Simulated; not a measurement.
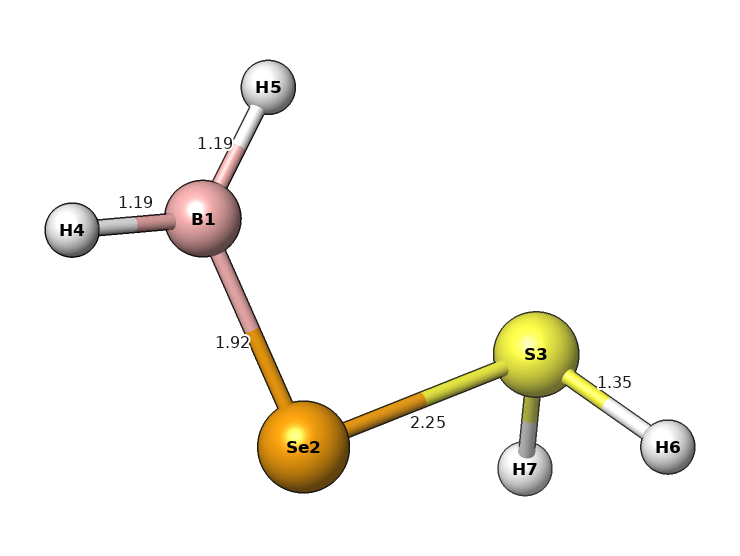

Bond lengths are marked in Å; every bond is drawn as one stick. Charge +1, singlet. Computed geometry: PBE0-D4/def2-TZVP optimisation. No frequency run is at hand to confirm it as a minimum.

**Assign a bond order to each marked bond.**

B1–Se2 single; B1–H4 single; B1–H5 single; Se2–S3 single; S3–H6 single. This is one Lewis structure.

**Give the structure as SMILES.**

B[Se][SH2+]

Cost: the PBE0-D4/def2-TZVP relaxation behind this (7 atoms in its input) took 38 s on 2 threads of Arm Neoverse V1. The host was shared, so the time is rough. The program was a development build.
